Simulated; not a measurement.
# free-standing triangular Cr monolayer: which magnetic order is lowest

Wanted: the moments of free-standing triangular Cr monolayer and the energy of each order that was tried.

Main program and level: unnamed code; LDA; plane-wave spin-polarised DFT, collinear, PAW, relaxation of atoms; PAW set soft_1.

### 1. Set-up

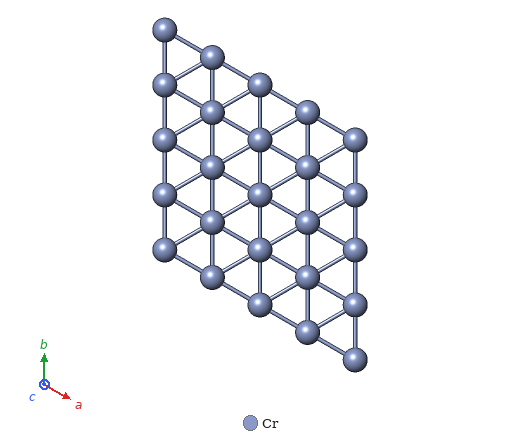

Start, viewed from above; chromium light blue. 4×4×1 cells are drawn. Some periodic images of atoms are drawn too.

The cell holds 1 atom: 1 Cr. Cell: a = 2.560 Å, b = 2.560 Å, c = 14.000 Å, α = 90.0°, β = 90.0°, γ = 120.0°. model lattice. Vacuum lies along c.

### 2. A first, coarse relaxation

Contents of input.yaml:

```yaml
crystal:
  lattice:
    - [2.56, 0.0, 0.0]
    - [-1.28, 2.217025, 0.0]
    - [0.0, 0.0, 14.0]
  atoms:
    - { symbol: Cr, position: [0.0, 0.0, 0.5], spin: 2.5 }
magnetization:
  spin_polarized: true
kpoints:
  mp_grid: { grid: [10, 10, 1] }
hamiltonian:
  xc: lda
  pseudopotentials: { kind: paw, paw: { folder: soft_1 }, xc_functional: pbe }
scf:
  occupations: { method: fermi_dirac, width: 0.15 }
  lower_state_search: "off"
relax:
  adjacent_minimum: "off"
  f_tol: 0.05
  max_steps: 40
```

On the command line:

```console
dft run input.yaml --threads 4 --pin off --max-ram 8192MiB --backend cpu --events-out ev --progress --plain --runs-dir out
```

Numbers of over 12 decimals in the logs are rounded to 6 here.

The log of the run:

```text
Engine: dft, aarch64-unknown-linux-gnu
Pseudopotentials: kind: paw
Pseudopotential: Cr, paw, valence charge 14, recommended cutoff 420 eV (normal), soft_1/Cr.paw
Functional definition: SPW92
  exchange = slater_x
  correlation = pw_c
Crystal: 1 atoms, lattice volume = 79.458 Å³
Basis set: ecut = 420 eV, 1589 PW (Γ)
Bands: 13, of which v1, the nominal top of the filled ones, is band 7 counted from 1 (6 counted from 0)
Symmetry: 24 space group operations
Space group: P6/mmm (ITA 191), of the structure as read, at distance tolerance 4.3e-5 Å
Magnetic group: BNS 191.233 (UNI 1463), of the structure as read, at distance tolerance 4.3e-5 Å
k-points: 14 of 100
Non-local potential: Cr, projectors of the file, l = 0: 3, l = 1: 2, l = 2: 3, l = 3: 1
PAW form: soft (Blöchl's): semilocal exchange-correlation on the pseudo side does not see the compensation charge
PAW frozen core: Cr, regenerated for the run's functional, and the local potential with it (the file was generated under x = pbe(κ = 0.804, μ = 0.219515), c = pbe(β = 0.066725))
PAW one-centre angular grid: Cr, 590 points (default); XC on 64 Gauss nodes
Initial density: superposition of atomic densities (neutral atoms: chi_scale 0, normalization atom)
Starting moments: Σ|m| = 2.5 μB on 1 of 1 site
Initial wavefunctions: pseudopotential atomic-orbital guess
Functional: x = slater, c = lda
SCF iter   1: F=—  HF=-3320.884711 eV  |F-HF|=—  |Δ(HF+E_count)|=         —  Δρ=9.32e-2 (↑9.32e-2 ↓2.58e-2)  dr2=5.05e0  dr2_m=2.08e0  M=1.399 μB ∫|m|=1.400 μB  β_m=0.30  ethr=3.10e-3  ⟨swp⟩=5.7  Hψ=2007  notcnv=0
preconditioner: auto → LDOS  [metal: Δε(μ)=0.009 eV  Ē_g=6.354 eV  σ=0.150 eV  W_gap=0.01  n_scr=8 (ndim 8)  ℏωp=10.2 eV  f_vac=0.657  D(μ)=3.00/eV (n_scr^D=10)]
spin=Collinear: LDOS preconditioning applied to the charge; magnetization (m = ρ↑ − ρ↓) channel mixes plain (no charge-response kernel on spin).
SCF iter   2: F=—  HF=-3320.146078 eV  |F-HF|=—  |Δ(HF+E_count)|=   7.39e-1  Δρ=4.64e-2 (↑4.64e-2 ↓2.05e-2)  dr2=1.01e0  dr2_m=6.90e-1  M=1.599 μB ∫|m|=1.600 μB  β_m=0.30  ethr=3.10e-3  ⟨swp⟩=3.1  Hψ=1001  notcnv=0
SCF iter   3: F=—  HF=-3319.985171 eV  |F-HF|=—  |Δ(HF+E_count)|=   1.61e-1  Δρ=1.79e-2 (↑1.79e-2 ↓1.69e-2)  dr2=8.37e-2  dr2_m=1.82e-1  M=1.798 μB ∫|m|=1.799 μB  β_m=0.30  ethr=3.10e-3  ⟨swp⟩=2.1  Hψ=626  notcnv=0
SCF iter   4: F=—  HF=-3320.034129 eV  |F-HF|=—  |Δ(HF+E_count)|=   4.90e-2  Δρ=1.32e-2 (↑1.32e-2 ↓1.20e-2)  dr2=3.26e-3  dr2_m=1.13e-1  M=1.771 μB ∫|m|=1.772 μB  β_m=0.30  ethr=5.98e-4  ⟨swp⟩=2.8  Hψ=772  notcnv=0
SCF iter   5: F=—  HF=-3320.053040 eV  |F-HF|=—  |Δ(HF+E_count)|=   1.89e-2  Δρ=1.05e-2 (↑1.05e-2 ↓1.01e-2)  dr2=1.07e-3  dr2_m=7.57e-2  M=1.739 μB ∫|m|=1.740 μB  β_m=0.30  ethr=2.33e-5  ⟨swp⟩=2.0  Hψ=503  notcnv=0
SCF iter   6: F=—  HF=-3320.065827 eV  |F-HF|=—  |Δ(HF+E_count)|=   1.28e-2  Δρ=8.57e-3 (↑8.28e-3 ↓8.57e-3)  dr2=2.54e-4  dr2_m=5.16e-2  M=1.708 μB ∫|m|=1.709 μB  β_m=0.30  ethr=7.63e-6  ⟨swp⟩=2.3  Hψ=644  notcnv=0
SCF iter   7: F=—  HF=-3320.072887 eV  |F-HF|=—  |Δ(HF+E_count)|=   7.06e-3  Δρ=7.54e-3 (↑7.54e-3 ↓7.05e-3)  dr2=1.93e-4  dr2_m=3.88e-2  M=1.674 μB ∫|m|=1.675 μB  β_m=0.30  ethr=1.81e-6  ⟨swp⟩=2.4  Hψ=676  notcnv=0
SCF iter   8: F=—  HF=-3320.077687 eV  |F-HF|=—  |Δ(HF+E_count)|=   4.80e-3  Δρ=6.24e-3 (↑6.24e-3 ↓6.06e-3)  dr2=3.58e-5  dr2_m=2.76e-2  M=1.647 μB ∫|m|=1.648 μB  β_m=0.30  ethr=1.38e-6  ⟨swp⟩=2.0  Hψ=552  notcnv=0
SCF iter   9: F=—  HF=-3320.081073 eV  |F-HF|=—  |Δ(HF+E_count)|=   3.39e-3  Δρ=5.45e-3 (↑5.45e-3 ↓5.23e-3)  dr2=5.37e-5  dr2_m=2.08e-2  M=1.620 μB ∫|m|=1.621 μB  β_m=0.30  ethr=2.56e-7  ⟨swp⟩=2.7  Hψ=656  notcnv=0
SCF iter  10: F=—  HF=-3320.083542 eV  |F-HF|=—  |Δ(HF+E_count)|=   2.47e-3  Δρ=4.91e-3 (↑4.91e-3 ↓4.56e-3)  dr2=1.29e-4  dr2_m=1.63e-2  M=1.593 μB ∫|m|=1.594 μB  β_m=0.30  ethr=2.56e-7  ⟨swp⟩=2.2  Hψ=610  notcnv=0
[...]
spin-set hold released at iteration 10 (site moments contracting): the magnetisation degrees of freedom join the quasi-Newton model from the next iteration; the mixer history was flushed
[...]
SCF iter  42: F=—  HF=-3320.101431 eV  |F-HF|=—  |Δ(HF+E_count)|=   1.03e-4  Δρ=1.59e-4 (↑1.59e-4 ↓1.52e-4)  dr2=5.00e-5  dr2_m=1.77e-7  M=0.030 μB ∫|m|=0.030 μB  β_m=0.47  ethr=5.23e-9  ⟨swp⟩=4.3  Hψ=988  notcnv=0  recentre
SCF iter  43: F=—  HF=-3320.101656 eV  |F-HF|=—  |Δ(HF+E_count)|=   2.25e-4  Δρ=6.82e-4 (↑6.82e-4 ↓6.80e-4)  dr2=9.67e-4  dr2_m=3.74e-6  M=0.034 μB ∫|m|=0.034 μB  β_m=0.40  ethr=5.23e-9  ⟨swp⟩=4.5  Hψ=931  notcnv=0
SCF iter  44: F=—  HF=-3320.101423 eV  |F-HF|=—  |Δ(HF+E_count)|=   2.33e-4  Δρ=7.17e-5 (↑7.17e-5 ↓6.53e-5)  dr2=9.66e-6  dr2_m=4.47e-8  M=0.015 μB ∫|m|=0.015 μB  β_m=0.70  ethr=5.23e-9  ⟨swp⟩=4.1  Hψ=906  notcnv=0
iter 45 did not close the SCF: its close was put off for a magnetic moment that had not settled (scf_convergence_deferred on its scf_iter line)
SCF iter  45: F=-3320.101422 eV  HF=-3320.101422 eV  |F-HF|=4.08e-8  |Δ(HF+E_count)|=   1.36e-6  Δρ=5.80e-6 (↑5.80e-6 ↓4.03e-6)  dr2=3.33e-8  dr2_m=7.27e-9  M=0.005 μB ∫|m|=0.005 μB  β_m=0.85  ethr=7.14e-10  ⟨swp⟩=3.4  Hψ=1425  notcnv=0
iter 46 did not close the SCF: its close was put off for a magnetic moment that had not settled (scf_convergence_deferred on its scf_iter line)
SCF iter  46: F=-3320.101422 eV  HF=-3320.101422 eV  |F-HF|=1.56e-8  |Δ(HF+E_count)|=   1.24e-7  Δρ=3.71e-6 (↑2.97e-6 ↓3.71e-6)  dr2=2.05e-8  dr2_m=1.00e-9  M=0.003 μB ∫|m|=0.003 μB  β_m=0.82  ethr=2.38e-10  ⟨swp⟩=2.4  Hψ=1250  notcnv=0
iter 47 did not close the SCF: its close was put off for an unfilled level that stood over its bar (scf_convergence_deferred on its scf_iter line)
SCF iter  47: F=-3320.101422 eV  HF=-3320.101422 eV  |F-HF|=9.09e-9  |Δ(HF+E_count)|=   2.29e-8  Δρ=2.35e-6 (↑2.35e-6 ↓2.19e-6)  dr2=1.11e-8  dr2_m=1.17e-11  M=0.000 μB ∫|m|=0.000 μB  β_m=0.91  ethr=1.46e-10  ⟨swp⟩=2.5  Hψ=1198  notcnv=0
SCF iter  48: F=-3320.101422 eV  HF=-3320.101422 eV  |F-HF|=1.11e-10  |Δ(HF+E_count)|=   2.54e-9  Δρ=2.99e-7 (↑2.99e-7 ↓2.80e-7)  dr2=1.59e-10  dr2_m=1.72e-12  M=0.000 μB ∫|m|=0.000 μB  ethr=7.96e-11  ⟨swp⟩=1.7  Hψ=924  notcnv=0
WARN: the starting moments were not kept: the SCF closed with an absolute magnetisation of 7.5e-5 μB, where they sum to 2.5 μB in size (1 site). That is at most 0.1 of that sum. Measured as dr2_m measures the in/out step, that magnetisation stands 3.9e-9 eV from none, at or under the dr2_threshold of 1.0e-7 eV: it is no larger than a step whose dr2_m would equal this threshold. The system may hold no moment; this SCF [...]
SCF 1 converged in 48 iterations: F = -3320.101422 eV  dr2 = 1.59e-10
[...]
relax step   1: F+E_penalty+E_count = -3320.10142175 eV  Δ(F+E_penalty+E_count) = +0.000e0 eV  max|allowed force component| = 0.000e0 eV/Å  Δτ_max = 0.0000 Å  (48 SCF iters, accepted)
SCF converged after 48 iterations
Magnetization: 0.0001 μB (7.0000 up, 7.0000 down)
Absolute magnetization: 0.0001 μB (∫|ρ↑−ρ↓|, with the PAW one-centre terms)
Spin contamination: 0.0000 ħ² per cell (⟨S²⟩ above its minimum at these occupations)
Per-site moments (μB) at R_I (Å): [(6.088147595143959e-5, 1.056000)]
Free energy (F): -3320.101422 eV
Harris-Foulkes:  -3320.101422 eV  (|F-HF|=1.11e-10)
Internal energy: -3319.890327 eV  (E = F + TS)
E sigma→0 (E₀):  -3319.995874 eV
Entropy (-TS):   -0.211095 eV (-211.095 meV/atom)
Fermi energy:    -1.626132 eV
--- Per-component energies (eV) ---
  E_band       = -426.974517
  E_kinetic    = 298.496339
  E_local      = -7067.876082  (includes V_loc(G=0)·N_el)
  E_nonlocal   = 49.376004
  E_hartree    = 3354.157972
  E_xc         = -111.377660
  E_vxc        = -142.322316  (∫ρ·V_xc dr)
  E_paw        = -1165.662663  (= ΣΔE_a)
  E_vpaw       = -272.964760  (= ΣTr[D̂ρ^β])
  E_aug_tail   = 0.000778  (compensation charges beyond the density's cutoff)
  E_ewald      = 1322.629859
  E_core_change = 0.365125  (= ΣΔE_core)
  E_smearing   = -0.211095  (= −TS)
  E_closure    = 0.000000  (closes the sum)
  Σ components = -3320.101422   (vs F -3320.101422, Δ=0.00e0)
--- Forces (eV/Å), atoms counted from 1 ---
  atom   1  Cr     0.00000000    -0.00000000     0.00000000
  max |Σ_I F_I| component: 3.28e-28 eV/Å
--- Relaxed structure (1 steps of the walk, 1 accepted, 0 SCFs on fresh bases) ---
  F+E_penalty+E_count = -3320.10142175 eV   max|allowed force component| = 0.000e0 eV/Å
  atoms:
    - { symbol: Cr, position: [0.0, 0.0, 0.5] }
```

Wall time 2 s (4 threads of Arm Neoverse V2, shared host); peak memory 0.29 GiB; 6.6 s of CPU time.

The forces vanish from the start, and no atom moves.

### 3. Relaxing the structure

input.yaml, the sections that differ from step 2:

```yaml
crystal:
  lattice:
    - [2.55999998, 0.0, 0.0]
    - [-1.27999999, 2.21702502, 0.0]
    - [0.0, 0.0, 14.0]
  atoms:
    - { symbol: Cr, position: [0.0, 0.0, 0.5], spin: 2.5 }
kpoints:
  mp_grid: { grid: [16, 16, 1] }
relax:
  adjacent_minimum: "off"
  f_tol: 0.01
  max_steps: 60
# magnetization, hamiltonian, scf: as in step 2
```

The log of the run:

```text
[...]
Crystal: 1 atoms, lattice volume = 79.458 Å³
Basis set: ecut = 420 eV, 1589 PW (Γ)
Bands: 13, of which v1, the nominal top of the filled ones, is band 7 counted from 1 (6 counted from 0)
Symmetry: 24 space group operations
[...]
k-points: 30 of 256
[...]
Starting moments: Σ|m| = 2.5 μB on 1 of 1 site
[...]
SCF iter   1: F=—  HF=-3320.895232 eV  |F-HF|=—  |Δ(HF+E_count)|=         —  Δρ=9.30e-2 (↑9.30e-2 ↓2.54e-2)  dr2=5.04e0  dr2_m=2.07e0  M=1.417 μB ∫|m|=1.418 μB  β_m=0.30  ethr=3.10e-3  ⟨swp⟩=5.8  Hψ=4384  notcnv=0
[...]
SCF iter  35: F=-3320.112949 eV  HF=-3320.112949 eV  |F-HF|=1.41e-11  |Δ(HF+E_count)|=  2.22e-10  Δρ=9.62e-8 (↑9.62e-8 ↓8.15e-8)  dr2=1.12e-11  dr2_m=1.13e-12  M=0.000 μB ∫|m|=0.000 μB  ethr=1.00e-12  ⟨swp⟩=1.0  Hψ=2459  notcnv=0
[...]
SCF 1 converged in 35 iterations: F = -3320.112949 eV  dr2 = 1.12e-11
[...]
relax step   1: F+E_penalty+E_count = -3320.11294905 eV  Δ(F+E_penalty+E_count) = +0.000e0 eV  max|allowed force component| = 0.000e0 eV/Å  Δτ_max = 0.0000 Å  (35 SCF iters, accepted)
SCF converged after 35 iterations
Magnetization: 0.0000 μB (7.0000 up, 7.0000 down)
Absolute magnetization: 0.0000 μB (∫|ρ↑−ρ↓|)
[...]
Per-site moments (μB) at R_I (Å): [(3.890589294011364e-5, 1.056000)]
Free energy (F): -3320.112949 eV
[...]
Internal energy: -3319.912406 eV  (E = F + TS)
E sigma→0 (E₀):  -3320.012678 eV
Entropy (-TS):   -0.200543 eV (-200.543 meV/atom)
Fermi energy:    -1.619624 eV
[...]
--- Relaxed structure (1 steps of the walk, 1 accepted, 0 SCFs on fresh bases) ---
  F+E_penalty+E_count = -3320.11294905 eV   max|allowed force component| = 0.000e0 eV/Å
  atoms:
    - { symbol: Cr, position: [0.0, 0.0, 0.5] }
```

Elapsed: 2.9 s, on 4 threads; peak memory 0.32 GiB; 10 s of CPU time.

The forces vanish from the start, and no atom moves.

### 4. Start 1: ferro +

A self-consistent run from these starting moments shows which magnetic state they lead to.

All moments start parallel, the simplest order.

input.yaml, the sections that differ from step 3:

```yaml
scf:
  occupations: { method: fermi_dirac, width: 0.15 }
checkpoint:
  write: ground.run
  compress: false
  write_wavefunctions: false
  write_every: 100000
# crystal, magnetization, kpoints, hamiltonian: as in step 3
# relax: removed
```

The log of the run:

```text
[...]
Crystal: 1 atoms, lattice volume = 79.458 Å³
Basis set: ecut = 420 eV, 1589 PW (Γ)
Bands: 13, of which v1, the nominal top of the filled ones, is band 7 counted from 1 (6 counted from 0)
Symmetry: 24 space group operations
[...]
k-points: 30 of 256
[...]
Starting moments: Σ|m| = 2.5 μB on 1 of 1 site
[...]
SCF iter   1: F=—  HF=-3321.602425 eV  |F-HF|=—  |Δ(HF+E_count)|=         —  Δρ=9.21e-2 (↑9.21e-2 ↓3.62e-2)  dr2=3.74e0  dr2_m=2.57e0  M=0.673 μB ∫|m|=0.674 μB  β_m=0.30  ethr=3.10e-3  ⟨swp⟩=5.7  Hψ=4346  notcnv=0
[...]
SCF iter  15: F=-3320.112949 eV  HF=-3320.112949 eV  |F-HF|=1.27e-11  |Δ(HF+E_count)|=  1.99e-10  Δρ=1.32e-7 (↑8.40e-8 ↓1.32e-7)  dr2=2.04e-12  dr2_m=8.14e-12  M=-0.000 μB ∫|m|=0.000 μB  ethr=1.00e-12  ⟨swp⟩=1.0  Hψ=2282  notcnv=0
SCF 1 converged in 15 iterations: F = -3320.112949 eV  dr2 = 2.04e-12
[...]
Starting moments: Σ|m| = 2.5 μB on 1 of 1 site; this step starts from the density that it was given
[...]
iter 1 solved again at ethr=1.00e-12 eV; its pass at ethr=7.14e-6 eV (dr2=2.02e-12 eV) is discarded
[...]
SCF iter   5: F=—  HF=-3320.112936 eV  |F-HF|=—  |Δ(HF+E_count)|=   2.50e-3  Δρ=5.26e-5 (↑4.77e-5 ↓5.26e-5)  dr2=1.41e-6  dr2_m=1.48e-6  M=0.038 μB ∫|m|=0.038 μB  ethr=7.14e-6  ⟨swp⟩=1.0  Hψ=2312  notcnv=0
an SCF towards Hund's moment on open shells that bore less, with the run's symmetry operations kept, reached no lower state that the run goes on to. This is no proof of a minimum
[...]
SCF converged after 15 iterations
Magnetization: -0.0001 μB (6.9999 up, 7.0001 down)
Absolute magnetization: 0.0001 μB (∫|ρ↑−ρ↓|, with the PAW one-centre terms)
[...]
Per-site moments (μB) at R_I (Å): [(-8.675717408259993e-5, 1.056000)]
Free energy (F): -3320.112949 eV
[...]
Internal energy: -3319.912406 eV  (E = F + TS)
E sigma→0 (E₀):  -3320.012678 eV
Entropy (-TS):   -0.200543 eV (-200.543 meV/atom)
Fermi energy:    -1.619621 eV
[...]
```

It took 4.4 s on 4 threads; peak memory 0.38 GiB.

Site moment by atom:

```tsv
atom	site moment (μB)
Cr1	-0.0001
```

The run ends non-magnetic by the rule used here (no moment over 0.15 μB; the largest is 0.000).

### 5. Start 2: antiferro q=(0,1/2,0) +−

Wavevectors q are in fractions of the reciprocal vectors of the first cell as typed.

Now an order with opposed moments, at the same cutoff and smearing.

This order needs a doubled cell of 2 atoms.

input.yaml, the sections that differ from step 4:

```yaml
crystal:
  lattice:
    - [2.55999998, 0.0, 0.0]
    - [-2.55999998, 4.43405004, 0.0]
    - [0.0, 0.0, 14.0]
  atoms:
    - { symbol: Cr, position: [0.0, 0.0, 0.5], spin: 2.5 }
    - { symbol: Cr, position: [0.0, 0.5, 0.5], spin: -2.5 }
kpoints:
  mp_grid: { grid: [16, 8, 1] }
# magnetization, hamiltonian, scf, checkpoint: as in step 4
```

The log of the run:

```text
band count auto-derived: 22 (N_el = 28.0; filled up to band 14; 21 by the electrons, moments and atoms)
[...]
Crystal: 2 atoms, lattice volume = 158.916 Å³
Basis set: ecut = 420 eV, 3133 PW (Γ)
Bands: 22, of which v1, the nominal top of the filled ones, is band 14 counted from 1 (13 counted from 0)
Symmetry: 8 space group operations
[...]
k-points: 41 of 128
[...]
Starting moments: Σ|m| = 5 μB on 2 of 2 sites
Starting magnetic order: antiferromagnet; a translation exchanges its spin sublattices: spin-degenerate at every k-point
[...]
SCF iter   1: F=—  HF=-6642.776624 eV  |F-HF|=—  |Δ(HF+E_count)|=         —  Δρ=5.10e-2 (↑5.10e-2 ↓5.10e-2)  dr2=7.10e0  dr2_m=1.91e0  M=0.000 μB ∫|m|=2.572 μB  β_m=0.30  ethr=3.10e-3  ⟨swp⟩=7.0  Hψ=4450  notcnv=0
[...]
SCF iter  12: F=-6640.800369 eV  HF=-6640.800369 eV  |F-HF|=3.91e-11  |Δ(HF+E_count)|=   7.47e-6  Δρ=1.23e-7 (↑1.19e-7 ↓1.23e-7)  dr2=5.96e-11  dr2_m=3.21e-12  M=0.000 μB ∫|m|=6.356 μB  ethr=1.76e-12  ⟨swp⟩=1.0  Hψ=2700  notcnv=0
SCF 1 converged in 12 iterations: F = -6640.800369 eV  dr2 = 5.96e-11
[...]
SCF converged after 12 iterations
Magnetization: 0.0000 μB (14.0000 up, 14.0000 down)
Absolute magnetization: 6.3562 μB (∫|ρ↑−ρ↓|, with the PAW one-centre terms)
[...]
Per-site moments (μB) at R_I (Å): [(2.758804, 1.056000), (-2.758804, 1.056000)]
Free energy (F): -6640.800369 eV
[...]
Internal energy: -6640.567116 eV  (E = F + TS)
E sigma→0 (E₀):  -6640.683743 eV
Entropy (-TS):   -0.233253 eV (-116.626 meV/atom)
Fermi energy:    -1.314998 eV
[...]
```

Elapsed: 4.9 s, on 4 threads; peak memory 0.53 GiB.

Site moment by atom:

```tsv
atom	site moment (μB)
Cr1	2.76
Cr2	-2.76
```

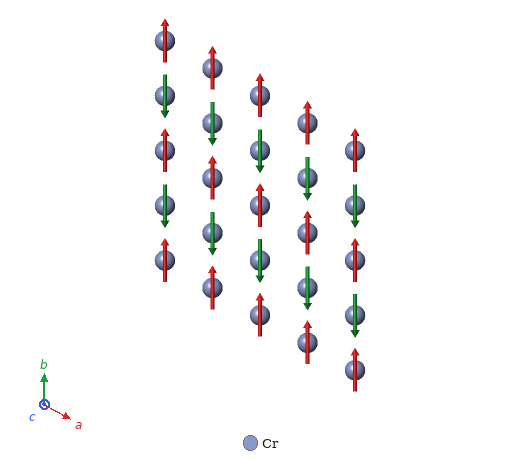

Site moment as arrows, the longest 2.76 μB. Up and down stand for the sign. Arrows give size and sign along the axis of quantisation, drawn up and down the page. The two directions have two colours. 4×2×1 cells are drawn. Some periodic images of atoms are drawn too.

The run ends antiferromagnetic, with moments up to 2.76 μB, 287 meV an atom below the first run in free energy.

### 6. Energies of the orders

Lowest of the starts tried; no proof of the ground state; «order kept» is no where a typed moment turned over or fell under 0.15 μB. Ranking, by row:

```tsv
typed order	final state	order kept	energy over the lowest (meV an atom)	energy (meV a magnetic atom)	largest moment (μB)	net moment (μB a cell)	atoms
antiferro q=(0,1/2,0) +-	antiferromagnetic	yes	0	0	2.759	0	2
ferro +	non-magnetic	no	287.2	287.2	0	0	1
```

### 7. Results

* lowest state found: antiferromagnetic (typed antiferro q=(0,1/2,0) +−)
* largest site moment in that state: 2.76 μB
* net moment a cell in that state: 0 μB
* next state: non-magnetic, 287 meV a magnetic atom higher

**Reading.** Of the runs that finished, the antiferromagnetic state from the start «antiferro q=(0,1/2,0) +−» lies lowest, with moments up to 2.76 μB, 287 meV a magnetic atom below the next, a non-magnetic state. That difference is the free energy gained by forming the moments at this smearing; at zero width it is larger. 1 of 2 starts lost or turned typed moments, so their energies belong to the state reached, not the one typed. A coupling run on the lowest state with moments reads a negative rotation (-180 meV a cell at q = (0.36, -0.36, 0.00) of its cell, a point of a coarse mesh), so another order, collinear or not, may lie lower; for orders in the ranking the self-consistent energies outweigh this reading.

**Limits.** Only free energies at a smearing of 0.15 eV are compared; with states at the Fermi level the differences shift at zero width. Only 2 distinct end states were reached, which is no proof of the ground state: further patterns and wavevectors are not in the ranking.

[Logs and program files are shortened in this print: banners, set-up blocks, solver, clock and traceback lines can be left out without a mark of their own.]

[Logs are printed without paths, hosts, clocks, repeated set-up lines and the standing remarks that a program may print on its own settings, such as how far it seeks lower states.]

[Hosts, paths, dates, database ids (printed as entryN), source tags and the programs' standing remarks are cut or masked in the printed files.]

[Where a cell is said to come from a database of computed structures, the database is the Materials Project.]
